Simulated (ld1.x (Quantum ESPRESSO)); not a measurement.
# A TM potential for samarium, from input to tests

Do these settings give a usable potential? It is generated, then checked for transferability, scattering, ghosts and hardness.

Method: ld1.x (Quantum ESPRESSO) 7.5, PBEsol, scalar-relativistic.

**1. Starting point**

The settings as typed:

- element: samarium (Sm, Z = 62)
- type: norm-conserving Troullier–Martins (Kleinman–Bylander form)
- frozen core: [Xe]
- valence charge: 8
- reference configuration: 4f6 5d0 6s2 6p0
- partial waves: 6s (bound): rc 3.80 bohr; 5d (bound, empty): rc 3.75 bohr; 4f (bound): rc 1.30 bohr; 6p (bound, empty): rc 3.95 bohr
- local potential: the p channel
- core correction: a·sin(br)/r model core inside 0.75 bohr

**2. Generating the potential**

Sm.in reads:

```
 &input
   title='Sm', zed=62., rel=1, dft='PBESOL', iswitch=3,
   config='[Xe] 4f6 5d0 6s2 6p0',
   nld=4, rlderiv=4.30, eminld=-2.0, emaxld=5.0, deld=0.02
 /
 &inputp
   pseudotype=2, tm=.true., lloc=1,
   nlcc=.true., rcore=0.75,
   file_pseudopw='Sm.UPF', file_wfcaegen='ae.wfc', file_wfcncgen='nc.wfc', file_beta='beta', file_chi='chi'
 /
4
6S  1  0   2.00   0.00  3.80  3.80  0.0
5D  3  2   0.00   0.00  3.75  3.75  0.0
4F  4  3   6.00   0.00  1.30  1.30  0.0
6P  2  1   0.00   0.00  3.95  3.95  0.0
 &test
   configts(1)='4f6 5d0 6s2 6p0'
 /
```

The run is started by

```sh
ld1.x < Sm.in > Sm.out
```

Output in Sm.out (without the banner and most projector matrices):

```text
     Program LD1 v.7.5
     --------------------------- All-electron run ----------------------------

     Sm
     scalar relativistic calculation

     atomic number is 62.00
     dft =PBESOL   lsd =0 sic =0 latt =0  beta=0.20 tr2=1.0E-14
     Exchange-correlation= PBESOL
                           (   1   4  10   8   0   0   0)
     mesh =1259 r(mesh) =  99.27220 a.u. xmin = -7.00 dx = 0.01250
     1 Ry =  13.60569312 eV, c = 137.03599908

     n l     nl                  e(Ry)          e(Ha)          e(eV)
     1 0     1S 1( 2.00)     -3429.4609     -1714.7305    -46660.1929
     2 0     2S 1( 2.00)      -560.4290      -280.2145     -7625.0243
     2 1     2P 1( 6.00)      -499.9710      -249.9855     -6802.4517
     3 0     3S 1( 2.00)      -122.7710       -61.3855     -1670.3848
     3 1     3P 1( 6.00)      -103.8747       -51.9373     -1413.2867
     4 0     4S 1( 2.00)       -24.3776       -12.1888      -331.6737
     4 1     4P 1( 6.00)       -18.1675        -9.0837      -247.1809
     3 2     3D 1(10.00)       -78.2849       -39.1424     -1065.1201
     5 0     5S 1( 2.00)        -3.1824        -1.5912       -43.2991
     5 1     5P 1( 6.00)        -1.7085        -0.8543       -23.2454
     4 2     4D 1(10.00)        -9.4584        -4.7292      -128.6883
     4 3     4F 1( 6.00)        -0.1844        -0.0922        -2.5083
     5 2     5D 1( 0.00)        -0.1249        -0.0624        -1.6991
     6 0     6S 1( 2.00)        -0.2646        -0.1323        -3.6004
     6 1     6P 1( 0.00)        -0.0876        -0.0438        -1.1916

     final scf error:  2.8E-15 reached in  29 iterations

     Etot =  -20847.073605 Ry,  -10423.536802 Ha, -283638.885979 eV

     Ekin =   22284.230085 Ry,   11142.115042 Ha,  303192.396016 eV
     Encl =  -50759.764611 Ry,  -25379.882306 Ha, -690621.780299 eV
     Eh   =    8091.569994 Ry,    4045.784997 Ha,  110091.418222 eV
     Exc  =    -463.109072 Ry,    -231.554536 Ha,   -6300.919916 eV

     normalization and overlap integrals

     s(1S/1S) =  1.000000  <r> =   0.0227  <r2> =    0.0007  r(max) =   0.0144
     s(2S/2S) =  1.000000  <r> =   0.0970  <r2> =    0.0111  r(max) =   0.0819
     s(2P/2P) =  1.000000  <r> =   0.0855  <r2> =    0.0089  r(max) =   0.0662
     s(3S/3S) =  1.000000  <r> =   0.2550  <r2> =    0.0743  r(max) =   0.2341
     s(3P/3P) =  1.000000  <r> =   0.2534  <r2> =    0.0744  r(max) =   0.2283
     s(4S/4S) =  1.000000  <r> =   0.5793  <r2> =    0.3787  r(max) =   0.5408
     s(4P/4P) =  1.000000  <r> =   0.6134  <r2> =    0.4280  r(max) =   0.5615
     s(3D/3D) =  1.000000  <r> =   0.2310  <r2> =    0.0628  r(max) =   0.1869
     s(5S/5S) =  1.000000  <r> =   1.4093  <r2> =    2.2363  r(max) =   1.2654
     s(5P/5P) =  1.000000  <r> =   1.6611  <r2> =    3.1422  r(max) =   1.4339
     s(4D/4D) =  1.000000  <r> =   0.6709  <r2> =    0.5225  r(max) =   0.5903
     s(4F/4F) =  1.000000  <r> =   1.0190  <r2> =    1.4706  r(max) =   0.6129
     s(5D/5D) =  1.000000  <r> =   3.3263  <r2> =   13.9297  r(max) =   2.1660
     s(6S/6S) =  1.000000  <r> =   4.2999  <r2> =   20.9977  r(max) =   3.6615
     s(6P/6P) =  1.000000  <r> =   5.9959  <r2> =   41.4113  r(max) =   4.9425

     ------------------------ End of All-electron run ------------------------

     --------------------- Generating NC pseudopotential ---------------------

      Generating local pot.: lloc=1, matching radius rcloc =   3.9500

      Computing core charge for nlcc:

       r > 0.76 : true rho core
       r < 0.76 : rho core = a sin(br)/r    a=  55.27  b=   3.33

      Integrated core pseudo-charge :  25.63

      Wfc   6S  rcut= 3.754  Using Troullier-Martins method

      Wfc   5D  rcut= 3.754  Using Troullier-Martins method

      Wfc   4F  rcut= 1.314  Using Troullier-Martins method

     ------------------- End of pseudopotential generation -------------------

     [... the all-electron block is printed once more ...]


     Computing logarithmic derivative in   4.28078
     Computing logarithmic derivative in   4.28078
     Computing the partial wave expansion
     R is outside the sphere for l=    0 j= 0.00
       no projector for channel:   1
     R is outside the sphere for l=    2 j= 0.00
     R is outside the sphere for l=    3 j= 0.00

     ---------------------- Testing the pseudopotential ----------------------

     Sm
     scalar relativistic calculation

     atomic number is 62.00   valence charge is  8.00
     dft =PBESOL   lsd =0 sic =0 latt =0  beta=0.20 tr2=1.0E-14
     mesh =1259 r(mesh) =  99.27220 xmin = -7.00 dx = 0.01250

     n l     nl             e AE (Ry)        e PS (Ry)    De AE-PS (Ry)
     4 3     4F   1( 6.00)       -0.18435       -0.18434       -0.00001
     3 2     5D   1( 0.00)       -0.12488       -0.12488       -0.00000
     1 0     6S   1( 2.00)       -0.26463       -0.26463        0.00000
     2 1     6P   1( 0.00)       -0.08758       -0.08759        0.00000

     eps = 1.7E-15  iter =  7

     Etot =  -20847.073605 Ry,  -10423.536802 Ha, -283638.885979 eV
     Etotps =   -98.278262 Ry,     -49.139131 Ha,   -1337.143870 eV

     Ekin =     147.752148 Ry,      73.876074 Ha,    2010.270380 eV
     Encl =     -64.577212 Ry,     -32.288606 Ha,    -878.617732 eV
     Ehrt =      39.666315 Ry,      19.833157 Ha,     539.687707 eV
     Ecxc =     -74.550354 Ry,     -37.275177 Ha,   -1014.309233 eV
     (Ecc =     -57.696349 Ry,     -28.848174 Ha,    -784.998814 eV)
     Epseu=    -146.569158 Ry,     -73.284579 Ha,   -1994.174991 eV

     ---------------------- End of pseudopotential test ----------------------
```

It took 2 s on 1 thread of Neoverse-V1, shared host. This counts the later configuration tests of the new file too.

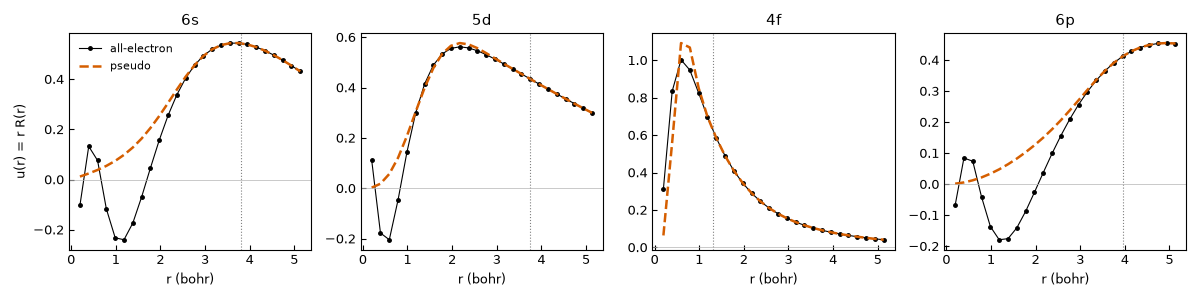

All-electron and pseudo partial waves (6s, 5d, 4f, 6p), with the matching radii dotted. The curves join 26 sampled radii, too few to resolve the innermost nodes.

**3. Configuration tests**

Sm.test.in reads:

```
 &input
   title='Sm', zed=62., rel=1, dft='PBESOL', iswitch=2,
   config='[Xe] 4f6 5d0 6s2 6p0'
 /
 &test
   file_pseudo='Sm.UPF', nconf=8,
   configts(1)='4f6 5d0 6s2 6p0',
   configts(2)='4f6 5d0 6s1 6p0',
   configts(3)='4f6 5d0 6s0 6p0',
   configts(4)='4f5 5d0 6s0 6p0',
   configts(5)='4f6 5d0 6s1 6p1',
   configts(6)='4f5 5d1 6s2 6p0',
   configts(7)='4f4 5d0 6s0 6p0',
   configts(8)='4f5 5d0 6s2 6p0'
 /
```

The run is started by

```sh
ld1.x < Sm.test.in > Sm.test.out
```

Sm.test.out, the pseudopotential blocks, each with the warnings that came before it:

```text
     ---------------------- Testing the pseudopotential ----------------------

     Sm
     scalar relativistic calculation

     atomic number is 62.00   valence charge is  8.00
     dft =PBESOL   lsd =0 sic =0 latt =0  beta=0.20 tr2=1.0E-14
     mesh =1259 r(mesh) =  99.27220 xmin = -7.00 dx = 0.01250

     n l     nl             e AE (Ry)        e PS (Ry)    De AE-PS (Ry)
     4 3     4F   1( 6.00)       -0.18435       -0.18434       -0.00001
     3 2     5D   1( 0.00)       -0.12488       -0.12488       -0.00000
     1 0     6S   1( 2.00)       -0.26463       -0.26463        0.00000
     2 1     6P   1( 0.00)       -0.08758       -0.08759        0.00000

     eps = 5.2E-16  iter =  7

     Etot =  -20847.073605 Ry,  -10423.536802 Ha, -283638.885978 eV
     Etotps =   -98.278261 Ry,     -49.139131 Ha,   -1337.143866 eV

     Ekin =     147.752148 Ry,      73.876074 Ha,    2010.270380 eV
     Encl =     -64.577212 Ry,     -32.288606 Ha,    -878.617731 eV
     Ehrt =      39.666315 Ry,      19.833157 Ha,     539.687706 eV
     Ecxc =     -74.550354 Ry,     -37.275177 Ha,   -1014.309233 eV
     (Ecc =     -57.696349 Ry,     -28.848174 Ha,    -784.998814 eV)
     Epseu=    -146.569158 Ry,     -73.284579 Ha,   -1994.174989 eV

     ---------------------- End of pseudopotential test ----------------------

     ---------------------- Testing the pseudopotential ----------------------

     Sm
     [...]
     n l     nl             e AE (Ry)        e PS (Ry)    De AE-PS (Ry)
     4 3     4F   1( 6.00)       -0.63325       -0.62757       -0.00567  !
     3 2     5D   1( 0.00)       -0.53032       -0.52934       -0.00099
     1 0     6S   1( 1.00)       -0.61850       -0.61912        0.00062
     2 1     6P   1( 0.00)       -0.38770       -0.38750       -0.00019

     eps = 8.3E-15  iter = 12

     Etot =  -20846.635297 Ry,  -10423.317649 Ha, -283632.922500 eV
     Etotps =   -97.839773 Ry,     -48.919887 Ha,   -1331.177932 eV
     dEtot_ae =       0.438308 Ry
     dEtot_ps =       0.438488 Ry,   Delta E=      -0.000181 Ry

     [...]
     ---------------------- End of pseudopotential test ----------------------

     Warning: n=4, l=3 expected 0 nodes, found 1
     ---------------------- Testing the pseudopotential ----------------------

     Sm
     [...]
     n l     nl             e AE (Ry)        e PS (Ry)    De AE-PS (Ry)
     4 3     4F   1( 6.00)       -1.15663       -1.16659        0.00996  !
     3 2     5D   1( 0.00)       -0.99661       -1.00521        0.00860  !
     1 0     6S   1( 0.00)       -1.00026       -1.01625        0.01599  !
     2 1     6P   1( 0.00)       -0.70976       -0.72098        0.01122  !

     eps = 6.8E-15  iter = 12

     Etot =  -20845.827766 Ry,  -10422.913883 Ha, -283621.935472 eV
     Etotps =   -97.026410 Ry,     -48.513205 Ha,   -1320.111556 eV
     dEtot_ae =       1.245839 Ry
     dEtot_ps =       1.251852 Ry,   Delta E=      -0.006012 Ry

     [...]
     ---------------------- End of pseudopotential test ----------------------

     Warning: n=1, l=0 expected 0 nodes, found 1
     Warning: n=3, l=2 expected 0 nodes, found 1
     ---------------------- Testing the pseudopotential ----------------------

     Sm
     [...]
     n l     nl             e AE (Ry)        e PS (Ry)    De AE-PS (Ry)
     4 3     4F   1( 5.00)       -2.38652       -2.73845        0.35193  !
     3 2     5D   1( 0.00)       -1.79381       -1.85814        0.06433  !
     1 0     6S   1( 0.00)       -1.59950       -1.80578        0.20628  !
     2 1     6P   1( 0.00)       -1.22444       -1.28321        0.05877  !

     eps = 1.4E-17  iter =  9

     Etot =  -20844.072443 Ry,  -10422.036221 Ha, -283598.053092 eV
     Etotps =   -95.096501 Ry,     -47.548251 Ha,   -1293.853816 eV
     dEtot_ae =       3.001162 Ry
     dEtot_ps =       3.181760 Ry,   Delta E=      -0.180598 Ry

     [...]
     ---------------------- End of pseudopotential test ----------------------

     ---------------------- Testing the pseudopotential ----------------------

     Sm
     [...]
     n l     nl             e AE (Ry)        e PS (Ry)    De AE-PS (Ry)
     4 3     4F   1( 6.00)       -0.27827       -0.28130        0.00302
     3 2     5D   1( 0.00)       -0.19537       -0.19704        0.00166
     1 0     6S   1( 1.00)       -0.31609       -0.31675        0.00066
     2 1     6P   1( 1.00)       -0.13109       -0.13066       -0.00042

     eps = 4.4E-15  iter = 11

     Etot =  -20846.892652 Ry,  -10423.446326 Ha, -283636.423994 eV
     Etotps =   -98.096759 Ry,     -49.048379 Ha,   -1334.674399 eV
     dEtot_ae =       0.180952 Ry
     dEtot_ps =       0.181502 Ry,   Delta E=      -0.000550 Ry

     [...]
     ---------------------- End of pseudopotential test ----------------------

     BEWARE! Errors in PS-KS equations
     ---------------------- Testing the pseudopotential ----------------------

     Sm
     [...]
     n l     nl             e AE (Ry)        e PS (Ry)    De AE-PS (Ry)
     4 3     4F   1( 5.00)       -0.58784       -0.58784        0.00000
     3 2     5D   1( 1.00)       -0.20293       -0.23366        0.03074  !
     1 0     6S   1( 2.00)       -0.29536       -0.30212        0.00676  !
     2 1     6P   1( 0.00)       -0.09698       -0.02909       -0.06789  !

     eps = 9.8E-22  iter =  4

     Etot =  -20846.855381 Ry,  -10423.427690 Ha, -283635.916892 eV
     Etotps =   -61.473428 Ry,     -30.736714 Ha,    -836.388600 eV
     dEtot_ae =       0.218224 Ry
     dEtot_ps =      36.804833 Ry,   Delta E=     -36.586609 Ry

     [...]
     ---------------------- End of pseudopotential test ----------------------

     ---------------------- Testing the pseudopotential ----------------------

     Sm
     [...]
     n l     nl             e AE (Ry)        e PS (Ry)    De AE-PS (Ry)
     4 3     4F   1( 4.00)       -3.81597       -4.50951        0.69354  !
     3 2     5D   1( 0.00)       -2.70422       -2.81227        0.10805  !
     1 0     6S   1( 0.00)       -2.27621       -2.27621        0.00000
     2 1     6P   1( 0.00)       -1.82327       -2.01883        0.19557  !

     eps = 1.5E-17  iter =  7

     Etot =  -20840.982741 Ry,  -10420.491370 Ha, -283556.015553 eV
     Etotps =   -91.484886 Ry,     -45.742443 Ha,   -1244.715281 eV
     dEtot_ae =       6.090864 Ry
     dEtot_ps =       6.793376 Ry,   Delta E=      -0.702512 Ry

     [...]
     ---------------------- End of pseudopotential test ----------------------

     ---------------------- Testing the pseudopotential ----------------------

     Sm
     [...]
     n l     nl             e AE (Ry)        e PS (Ry)    De AE-PS (Ry)
     4 3     4F   1( 5.00)       -1.21578       -1.37484        0.15906  !
     3 2     5D   1( 0.00)       -0.73775       -0.71257       -0.02519  !
     1 0     6S   1( 2.00)       -0.73409       -0.72044       -0.01365  !
     2 1     6P   1( 0.00)       -0.46342       -0.43623       -0.02719  !

     eps = 9.9E-15  iter = 20

     Etot =  -20846.396084 Ry,  -10423.198042 Ha, -283629.667842 eV
     Etotps =   -97.500601 Ry,     -48.750300 Ha,   -1326.563252 eV
     dEtot_ae =       0.677521 Ry
     dEtot_ps =       0.777661 Ry,   Delta E=      -0.100140 Ry

     [...]
     ---------------------- End of pseudopotential test ----------------------
```

1 test gave no usable energy difference (4f5 5d1 6s2 6p0).

Energies count from the reference configuration 4f6 5d0 6s2 6p0; the error is all-electron less pseudo. A star marks tests that logged a warning.

| valence configuration | charge | ΔE all-electron (eV) | error AE − PS (meV) |
| --- | --- | --- | --- |
| 4f6 5d0 6s1 6p0 | +1 | 5.963 | -2.5 |
| 4f6 5d0 6s0 6p0 * | +2 | 16.951 | -82 |
| 4f5 5d0 6s0 6p0 * | +3 | 40.833 | -2457 |
| 4f6 5d0 6s1 6p1 | 0 | 2.462 | -7.5 |
| 4f4 5d0 6s0 6p0 | +4 | 82.870 | -9558 |
| 4f5 5d0 6s2 6p0 | +1 | 9.218 | -1362 |

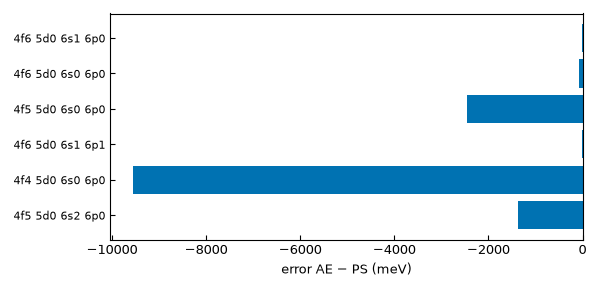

Error of the potential in each test configuration.

**4. Scattering by logarithmic derivatives**

Taken from the files of the generation run. The phase is arctan(r·u′/u) with u = r·R, unwrapped, with energies in Ry. A pole is an energy at which the radial function vanishes at the test radius. The pseudo phase is shifted by a multiple of π to meet the all-electron one at the reference energy. Levels narrower than the energy grid can be missing from the poles. The last column is the largest difference on the grid between −1 and +1 Ry.

| channel | radius (bohr) | reference (Ry) | poles AE | poles PS | window around the reference with phases within 0.05 rad (Ry) | largest difference near zero (rad) |
| --- | --- | --- | --- | --- | --- | --- |
| s | 4.28 | -0.26 | 0.39, 3.65 | 0.28, 1.16, 4.57 | below 0.3 | 2.853 |
| p | 4.28 | -0.09 | -1.70, 1.03, 4.50 | 0.86, 2.95 | -1.6 to 0.9 | 0.046 |
| d | 4.28 | -0.12 | 0.08, 2.29 | 0.09, 3.24 | below 0.4 | 0.528 |
| f | 4.28 | -0.18 | -0.17, 1.65, 4.29 | -0.17, 2.58 | below 0.1 | 1.263 |

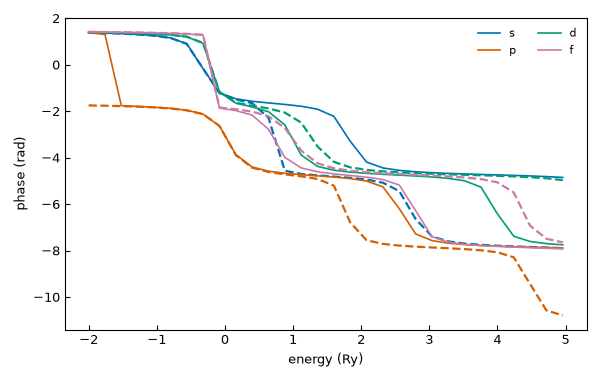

Phases by channel: all-electron solid, pseudo dashed.

**5. Plane-wave convergence, by spherical Bessel functions**

This step uses the generator's waves and projectors in a separate script. Basis: spherical Bessel functions vanishing at 20 bohr, q² up to the cutoff; potential fixed at the reference.

All-electron valence levels (Ry): 6s -0.2646, 5d -0.1249, 4f -0.1844, 6p -0.0876. The lowest levels of each channel (Ry) by cutoff; the last column sums, over occupied levels, occupation times the distance from the level at 400 Ry. A positive value at high cutoff is not a bound level.

| cutoff (Ry) | s #1 | d #1 | f #1 | p #1 | Σ f·Δε (mRy) |
| --- | --- | --- | --- | --- | --- |
| 8 | -0.2645 | -0.1075 | 0.0935 | -0.0875 | 1667.4 |
| 18 | -0.2646 | -0.1249 | 0.0935 | -0.0875 | 1667.0 |
| 35 | -0.2646 | -0.1249 | 0.0935 | -0.0875 | 1667.0 |
| 55 | -0.2646 | -0.1249 | 0.0935 | -0.0875 | 1667.0 |
| 90 | -0.2646 | -0.1249 | 0.0935 | -0.0875 | 1666.9 |
| 140 | -0.2646 | -0.1249 | -0.0519 | -0.0875 | 794.9 |
| 230 | -0.2646 | -0.1249 | -0.1840 | -0.0875 | 2.2 |
| 400 | -0.2646 | -0.1249 | -0.1843 | -0.0875 | 0.0 |

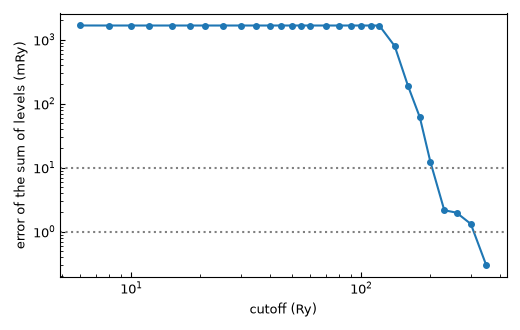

Occupation-weighted error of the valence levels against the cutoff; the dotted lines mark 10 and 1 mRy.

The sum stays within 10 mRy from 230 Ry and within 1 mRy only somewhere over 300 Ry. The sum leaves out empty levels, which can need more. Ghost test: no level below the all-electron spectrum of its channel (s, d, f, p tested).

**6. Outcome**

| quantity | value |
| --- | --- |
| cutoffs for 10 and 1 mRy, occupied levels | 230 Ry and over 300 Ry |
| bound ghosts | none found |
| largest test error (AE − PS) | -9558 meV, for 4f4 5d0 6s0 6p0 (1 test unsolved) |
| largest phase difference near zero energy, channels read | 2.853 rad |

In words: By total energies transferability is poor: the largest error is 9558 meV on 82.9 eV, for 4f4 5d0 6s0 6p0. That test lies far up in energy; among those under 40 eV, nearer to bonding, the largest error is 1362 meV. Of the tests 1 gave no usable energy difference, which is a warning in itself. It counts as very hard, with 230 Ry needed at the looser tolerance. The tighter tolerance needs over 300 Ry, and converged work needs a cutoff nearer that. The slowest occupied level is 4f: taken alone it needs 230 Ry to come within 1 mRy, against 8 Ry for 6s. It is free of bound ghosts as far as tested. Of the channels read, s scatters worst near zero energy, by up to 2.85 rad. A step near π is an extra or missing state, not a misfit of shape. The pseudo curves have a pole with no partner nearby in the atom's: s at 1.16 Ry. At positive energy that is a spurious or a displaced resonance. These are tests on the free atom; a crystal test is still owed.
